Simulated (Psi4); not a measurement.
**Run report: HfH$_{2}$Cl$_{2}$O$_{2}$, single-point calculation**

HfH$_{2}$Cl$_{2}$O$_{2}$, SMILES Cl[Hf](Cl)(O)O, computed with PBE/def2-SVP, RKS, dispersion D3(BJ), core potentials def2 (Psi4 1.11).

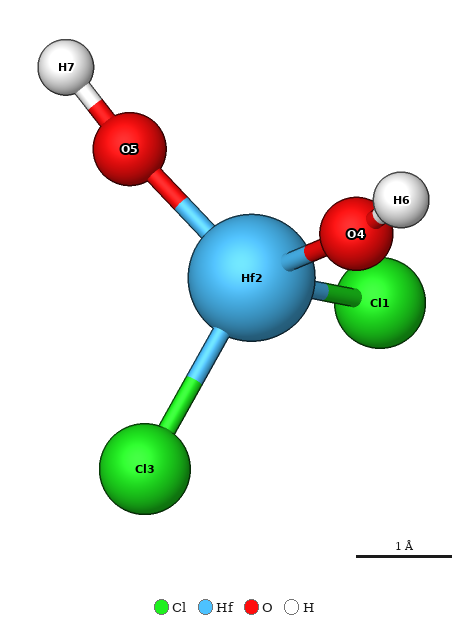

**Figure 1.** The structure (ball-and-stick view, seen at a tilt; atoms are numbered from 1 in the order of the input). Sticks mark near contacts. Bond lengths as drawn: Cl–Hf 2.36 Å, Hf–O 1.90 Å and H–O 0.95 to 1.09 Å.

**Key numbers**

| quantity | value |
| --- | --- |
| outcome | converged |
| total energy | −1119.445652 hartree |
| dispersion energy | −0.005711 hartree |
| basis functions | 106 |
| HOMO | −7.33 eV |
| LUMO | −1.32 eV |
| dipole moment | 4.24 D |
| hardware | 1 thread of Intel Xeon (Granite Rapids), 64 GiB of memory available, shared host |
| wall time | 6.6 s |
| peak memory | 0.61 GiB |

**The input (input.dat)**
```
memory 1.6 GB

molecule {
  0 1
  Cl
  Hf 1 2.357145
  Cl 2 2.357128 1 110.25125
  O 2 1.896607 3 108.92203 1 -119.46284
  O 2 1.896523 4 110.89859 3 119.85911
  H 4 0.95164 5 136.49929 2 179.99268
  H 5 1.0944 4 136.73723 6 -0.01415
  symmetry c1
}


e_tot = energy("pbe-d3bj2b/def2-SVP")
```

Run as:
```bash
psi4 -i input.dat -o output.dat -n 1
```

**Log**
```
Psi4 1.11 release

   => Loading Basis Set <=

    Name: DEF2-SVP
    Role: ORBITAL
    Keyword: BASIS

    !!!  WARNING: ECP capability is in beta. Please check occupations closely.  !!!

   => PBE-D3(BJ): Empirical Dispersion <=

        s6 =       1.000000
        s8 =       0.787500
        a1 =       0.428900
        a2 =       4.440700

         ---------------------------------------------------------
                                   SCF
                              RKS Reference
                        1 Threads,   1525 MiB Core
         ---------------------------------------------------------

  ==> Geometry <==

    Molecular point group: c1
    Full point group: C1

    Geometry (in Angstrom), charge = 0, multiplicity = 1:

       Center              X                  Y                   Z               Mass
    ------------   -----------------  -----------------  -----------------  -----------------
         CL           0.000374718375     0.162600045572    -2.243813627384    34.968852682000
         HF           0.000374718375     0.162600045572     0.113331372616   179.946557000000
         CL           0.000374718375    -2.048819222246     0.929221825010    34.968852682000
         O            1.562466252180     1.045064626559     0.728347157591    15.994914619570
         O           -1.561648978985     1.045056615182     0.728271907276    15.994914619570
         H            2.252743002755     1.582556031609     1.102833054139     1.007825032230
         H           -2.358622928698     1.660359390845     1.157161610742     1.007825032230

  Running in c1 symmetry.

  Rotational constants: A =      0.06796  B =      0.04812  C =      0.04006 [cm^-1]
  Rotational constants: A =   2037.38986  B =   1442.63810  C =   1200.94173 [MHz]
  Nuclear repulsion =  301.715437865499041

  Charge       = 0
  Multiplicity = 1
  Electrons    = 64
  Nalpha       = 32
  Nbeta        = 32

  ==> Algorithm <==

  SCF Algorithm Type is DF.
  DIIS enabled.
  MOM disabled.
  Fractional occupation disabled.
  Guess Type is SAD.
  Energy threshold   = 1.00e-06
  Density threshold  = 1.00e-06
  Integral threshold = 1.00e-12

  ==> Primary Basis <==

  Basis Set: DEF2-SVP
    Blend: DEF2-SVP
    Number of shells: 46
    Number of basis functions: 106
    Number of Cartesian functions: 115
    Spherical Harmonics?: true
    Max angular momentum: 3

  Core potential: DEF2-SVP
    Number of shells: 4
    Number of ECP primitives: 10
    Number of ECP core electrons: 60
    Max angular momentum: 3

  ==> DFT Potential <==

   => LibXC <=

    Version 7.1.2

   => Composite Functional: PBE-D3BJ2B <=

    PBE GGA Exchange-Correlation Functional

    Deriv               =              1
    GGA                 =           TRUE
    Meta                =          FALSE

    Exchange Hybrid     =          FALSE
    MP2 Hybrid          =          FALSE

   => Exchange Functionals <=

    1.0000     XC_GGA_X_PBE

   => Correlation Functionals <=

    1.0000     XC_GGA_C_PBE

   => LibXC Density Thresholds  <==

    XC_GGA_C_PBE:  1.00E-12
    XC_GGA_X_PBE:  1.00E-15

   => Molecular Quadrature <=

    Radial Scheme          =       TREUTLER
    Pruning Scheme         =           NONE
    Nuclear Scheme         =       TREUTLER

    Blocking Scheme        =         OCTREE
    BS radius alpha        =              1
    Pruning alpha          =              1
    Radial Points          =             75
    Spherical Points       =            302
    Total Points           =         152343
    Total Blocks           =           1222
    Max Points             =            256
    Max Functions          =             99
    Weights Tolerance      =       1.00E-15

   => Loading Basis Set <=

    Name: (DEF2-SVP AUX)
    Role: JKFIT
    Keyword: DF_BASIS_SCF

  ==> Integral Setup <==

  DFHelper Memory: AOs need 0.059 GiB; user supplied 0.811 GiB.
  SCF_SUBTYPE=INCORE selected. In-core MEM_DF algorithm will be used.
  Using in-core AOs.

  ==> MemDFJK: Density-Fitted J/K Matrices <==

    J tasked:                   Yes
    K tasked:                    No
    wK tasked:                   No
    Memory [MiB]:               830
    Algorithm:                 Core
    Schwarz Cutoff:           1E-12
    Mask sparsity (%):       6.6928
    Fitting Condition:        1E-10

   => Auxiliary Basis Set <=

  Basis Set: (DEF2-SVP AUX)
    Blend: DEF2-UNIVERSAL-JKFIT
    Number of shells: 183
    Number of basis functions: 673
    Number of Cartesian functions: 877
    Spherical Harmonics?: true
    Max angular momentum: 6

  Cached 100.0% of DFT collocation blocks in 0.307 [GiB].

  Minimum eigenvalue in the overlap matrix is 9.0907093286E-03.
  Reciprocal condition number of the overlap matrix is 2.2143713631E-03.
    Using symmetric orthogonalization.

  ==> Pre-Iterations <==

  SCF Guess: Superposition of Atomic Densities via on-the-fly atomic UHF (no occupation information).

   -------------------------
    Irrep   Nso     Nmo
   -------------------------
     A        106     106
   -------------------------
    Total     106     106
   -------------------------

  ==> Iterations <==

                           Total Energy        Delta E     RMS |[F,P]|

   @DF-RKS iter SAD: -1118.60784895806864   -1.11861e+03   0.00000e+00
   @DF-RKS iter   1: -1118.95197738877573   -3.44128e-01   1.05680e-02 ADIIS/DIIS
   @DF-RKS iter   2: -1114.62981254367514    4.32216e+00   2.93741e-02 ADIIS/DIIS
   @DF-RKS iter   3: -1119.34745319628064   -4.71764e+00   4.07325e-03 ADIIS/DIIS
   @DF-RKS iter   4: -1119.42917185003921   -8.17187e-02   1.58766e-03 ADIIS/DIIS
   @DF-RKS iter   5: -1119.44125822200249   -1.20864e-02   7.95097e-04 ADIIS/DIIS
   @DF-RKS iter   6: -1119.44558301645679   -4.32479e-03   1.13168e-04 ADIIS/DIIS
   @DF-RKS iter   7: -1119.44559717588663   -1.41594e-05   1.07867e-04 ADIIS/DIIS
   @DF-RKS iter   8: -1119.44565054135887   -5.33655e-05   1.57746e-05 DIIS
   @DF-RKS iter   9: -1119.44565155660939   -1.01525e-06   4.92253e-06 DIIS
   @DF-RKS iter  10: -1119.44565167986025   -1.23251e-07   1.70657e-06 DIIS
   @DF-RKS iter  11: -1119.44565169759358   -1.77333e-08   3.13167e-07 DIIS
  Energy and wave function converged.

  ==> Post-Iterations <==

   Electrons on quadrature grid:
      Ntotal   =   64.0000720145 ; deviation = 7.201e-05

    Orbital Energies [Eh]
    ---------------------

    Doubly Occupied:

       1A   -100.618426     2A   -100.618407     3A    -18.783225
       4A    -18.774885     5A     -9.154306     6A     -9.154291
       7A     -6.979680     8A     -6.979669     9A     -6.977047
      10A     -6.977024    11A     -6.976694    12A     -6.976689
      13A     -2.374745    14A     -1.273609    15A     -1.266667
      16A     -1.261376    17A     -0.883718    18A     -0.854842
      19A     -0.715711    20A     -0.710277    21A     -0.474373
      22A     -0.451389    23A     -0.331123    24A     -0.323198
      25A     -0.320166    26A     -0.316537    27A     -0.298514
      28A     -0.294009    29A     -0.287721    30A     -0.274203
      31A     -0.271339    32A     -0.269443

    Virtual:

      33A     -0.048332    34A     -0.043302    35A     -0.036056
      36A     -0.019887    37A     -0.016535    38A     -0.005921
      39A      0.009010    40A      0.023189    41A      0.038548
      42A      0.088820    43A      0.117476    44A      0.144048
      45A      0.172439    46A      0.178414    47A      0.189622
      48A      0.193113    49A      0.200187    50A      0.477797
      51A      0.495618    52A      0.508252    53A      0.526462
      54A      0.556344    55A      0.584300    56A      0.590149
      57A      0.601283    58A      0.622550    59A      0.647355
      60A      0.661031    61A      0.700311    62A      0.729917
      63A      0.745529    64A      0.753916    65A      0.758207
      66A      0.771414    67A      0.841735    68A      0.847299
      69A      0.847673    70A      0.886868    71A      0.908009
      72A      0.945302    73A      0.957032    74A      0.965488
      75A      0.967234    76A      0.991869    77A      1.034718
      78A      1.038991    79A      1.065566    80A      1.082076
      81A      1.093622    82A      1.099046    83A      1.148999
      84A      1.210178    85A      1.320982    86A      1.415103
      87A      1.465972    88A      1.490629    89A      1.503775
      90A      1.545278    91A      1.646071    92A      1.748148
      93A      2.029879    94A      2.237075    95A      2.520395
      96A      2.520595    97A      2.540734    98A      2.544490
      99A      2.788109   100A      2.794557   101A      2.897433
     102A      2.930683   103A      3.466167   104A      3.644847
     105A     71.700746   106A    707.015775

    Final Occupation by Irrep:
              A
    DOCC [    32 ]
    NA   [    32 ]
    NB   [    32 ]

  @DF-RKS Final Energy: -1119.44565169759358

   => Energetics <=

    Nuclear Repulsion Energy =            301.7154378654990410
    One-Electron Energy =               -2161.2928779972344273
    Two-Electron Energy =                 820.0263937975989847
    DFT Exchange-Correlation Energy =     -79.8888945446259839
    Empirical Dispersion Energy =          -0.0057108188311364
    VV10 Nonlocal Energy =                  0.0000000000000000
    Total Energy =                      -1119.4456516975935756

Computation Completed

Properties will be evaluated at   0.000000,   0.000000,   0.000000 [a0]

Properties computed using the SCF density matrix

 Multipole Moments:

 ------------------------------------------------------------------------------------
     Multipole            Electronic (a.u.)      Nuclear  (a.u.)        Total (a.u.)
 ------------------------------------------------------------------------------------

 L = 1.  Multiply by 2.5417464519 to convert [e a0] to [Debye]
 Dipole X            :          0.0631586           -0.1551554           -0.0919968
 Dipole Y            :         20.5497169          -19.1819298            1.3677871
 Dipole Z            :         14.3233718          -13.3700712            0.9533006
 Magnitude           :                                                    1.6697566

 ------------------------------------------------------------------------------------

	total time  =          6 seconds =       0.10 minutes

    Psi4 run time: 0:00:05.56
```

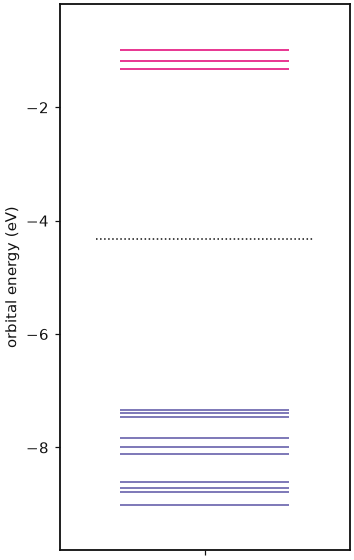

**Figure 2.** Orbital energies near the frontier; the dotted line parts filled from empty levels, and levels within 0.02 eV of each other stand side by side. Highest filled −7.33 eV, lowest empty −1.32 eV, 6.01 eV apart.
